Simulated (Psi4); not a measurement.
# ZnF2 (SMILES [F][Zn][F]): wB97M-V/def2-QZVPD (density fitting, sweep point 6)

What is the vertical ionisation energy of ZnF2 at wB97M-V/def2-QZVPD (density fitting, sweep point 6)? 

Program for the calculation: Psi4 1.11.

### 1 The structure to begin with

ZnF2: 3 atoms, total charge 0, spin state singlet. As SMILES, `[F][Zn][F]`. Geometry: a GFN1-xTB relaxation, a rough one for these elements and not checked as a minimum.

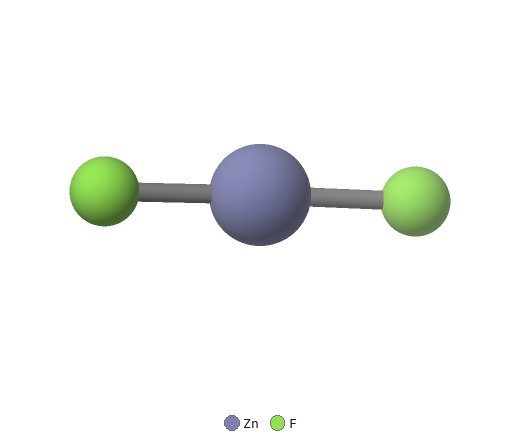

The structure, seen from a chosen angle (zinc blue, fluorine green).

### 2 A single-point energy at wB97M-V/def2-QZVPD (density fitting, sweep point 6)

input.inp

```
memory 1600 MB

molecule {
  0 1
  Zn    -0.009230    -0.005300    -0.000580
  F     -0.012290    -0.018300     1.657000
  F      0.021520     0.023590    -1.656420
  units angstrom
  symmetry c1
}

set {
  basis def2-QZVPD
  puream true
  scf_type df
  dft_radial_points 99
  dft_spherical_points 590
}

energy("wb97m-v")
```

On the command line:

```console
$ psi4 input.inp input.out -n 1
```

input.out, shortened:

```text
[...]
  Running in c1 symmetry.
[...]
  Nuclear repulsion =  185.387666656451188
[...]
  Multiplicity = 1
[...]
  Nalpha       = 24
  Nbeta        = 24
[...]
    Number of basis functions: 216
[...]
   @DF-RKS iter   1: -1976.83547110567451   -1.14925e+00   1.84200e-02 DIIS/ADIIS
[...]
   @DF-RKS iter  10: -1979.13901441671078   -3.40340e-08   8.25926e-07 DIIS
[...]
    Orbital Energies [Eh]
    ---------------------
    Doubly Occupied:
       1A   -347.875590     2A    -42.533151     3A    -37.405400
       4A    -37.405399     5A    -37.399360     6A    -24.862664
       7A    -24.862487     8A     -5.050722     9A     -3.410665
      10A     -3.410663    11A     -3.405690    12A     -1.280913
      13A     -1.266977    14A     -0.694607    15A     -0.681707
      16A     -0.681702    17A     -0.666009    18A     -0.666009
      19A     -0.533470    20A     -0.517767    21A     -0.517552
      22A     -0.515773    23A     -0.482332    24A     -0.482327
[...]
  @DF-RKS Final Energy: -1979.13901441671078
   => Energetics <=
    Nuclear Repulsion Energy =            185.3876666564511879
    One-Electron Energy =               -3131.1536151412883555
    Two-Electron Energy =                1038.5478112702683120
    DFT Exchange-Correlation Energy =     -72.1232841781756520
    Empirical Dispersion Energy =           0.0000000000000000
    VV10 Nonlocal Energy =                  0.2024069760339346
    Total Energy =                      -1979.1390144167107792
[...]
 Multipole Moments:
 ------------------------------------------------------------------------------------
     Multipole            Electronic (a.u.)      Nuclear  (a.u.)        Total (a.u.)
 ------------------------------------------------------------------------------------
 L = 1.  Multiply by 2.5417464519 to convert [e a0] to [Debye]
 Dipole X            :          0.0332813           -0.0032023            0.0300790
 Dipole Y            :         -0.0026410            0.0001745           -0.0024665
 Dipole Z            :          0.0000000           -0.0000000            0.0000000
 Magnitude           :                                                    0.0301800
[...]
```

It took 41 s on 1 thread of Intel Xeon Platinum 8488C (Sapphire Rapids), shared host; peak memory 1.3 GiB.

### 3 The doublet cation, same level

job.in

```
memory 1600 MB

molecule m {
  1 2
  Zn    -0.009230    -0.005300    -0.000580
  F     -0.012290    -0.018300     1.657000
  F      0.021520     0.023590    -1.656420
  symmetry c1
}

set basis def2-QZVPD
set reference uks
set puream true
set scf_type df
set dft_radial_points 99
set dft_spherical_points 590
set maxiter 150

E = energy('wb97m-v')
print_variables()
```

On the command line:

```console
$ psi4 -n 1 job.in job.out
```

job.out, shortened:

```text
[...]
  Running in c1 symmetry.
[...]
  Nuclear repulsion =  185.387666656451188
[...]
  Multiplicity = 2
[...]
  Nalpha       = 24
  Nbeta        = 23
[...]
    Number of basis functions: 216
[...]
   @DF-UKS iter   1: -1976.25005501200076   -5.63833e-01   1.85735e-02 DIIS/ADIIS
[...]
   @DF-UKS iter  12: -1978.63657602016656   -2.55342e-07   8.32852e-07 DIIS
[...]
   @S^2 Observed:                7.616292303E-01
[...]
    Orbital Energies [Eh]
    ---------------------
    Alpha Occupied:
       1A   -348.208571     2A    -42.868894     3A    -37.743259
       4A    -37.736633     5A    -37.735759     6A    -25.235205
       7A    -25.233943     8A     -5.384598     9A     -3.748266
      10A     -3.743732    11A     -3.735885    12A     -1.635844
      13A     -1.622765    14A     -1.032195    15A     -1.022245
      16A     -1.008271    17A     -0.991944    18A     -0.991783
      19A     -0.886886    20A     -0.875291    21A     -0.854255
      22A     -0.852966    23A     -0.842020    24A     -0.821437
    Alpha Virtual:
      25A     -0.245219    26A     -0.176202    27A     -0.170513
[...]
  @DF-UKS Final Energy: -1978.63657602016656
   => Energetics <=
    Nuclear Repulsion Energy =            185.3876666564511879
    One-Electron Energy =               -3115.1610337049305599
    Two-Electron Energy =                1022.8294168622542202
    DFT Exchange-Correlation Energy =     -71.8922692058057891
    Empirical Dispersion Energy =           0.0000000000000000
    VV10 Nonlocal Energy =                  0.1996433718645719
    Total Energy =                      -1978.6365760201665580
[...]
 Multipole Moments:
 ------------------------------------------------------------------------------------
     Multipole            Electronic (a.u.)      Nuclear  (a.u.)        Total (a.u.)
 ------------------------------------------------------------------------------------
 L = 1.  Multiply by 2.5417464519 to convert [e a0] to [Debye]
 Dipole X            :          0.0273321           -0.0032023            0.0241298
 Dipole Y            :          0.0065726            0.0001745            0.0067471
 Dipole Z            :         -0.0000018           -0.0000000           -0.0000018
 Magnitude           :                                                    0.0250553
[...]
```

Wall time 62 s (1 thread of Intel Xeon Platinum 8488C (Sapphire Rapids), shared host); peak memory 1.3 GiB.

### 4 Outcome

At wB97M-V/def2-QZVPD (density fitting, sweep point 6):

```
                                          quantity           value
                        singlet ZnF2: total energy  -1979.13901 Eh
                       singlet ZnF2: dipole moment          0.08 D
                         singlet ZnF2: HOMO energy       -13.12 eV
                         singlet ZnF2: LUMO energy        -0.15 eV
                       singlet ZnF2: HOMO–LUMO gap        12.97 eV
                      doublet cation: total energy  -1978.63658 Eh
doublet cation: HOMO energy (highest over α and β)       -20.02 eV
 doublet cation: LUMO energy (lowest over α and β)       -14.28 eV
                              doublet cation: ⟨S²⟩           0.762
vertical ionisation energy (to the doublet cation)       13.672 eV
```

Removing an electron at fixed nuclei costs 13.67 eV (1319 kJ/mol). The negative HOMO energy of the first species, 13.12 eV, lies 0.55 eV below that difference.
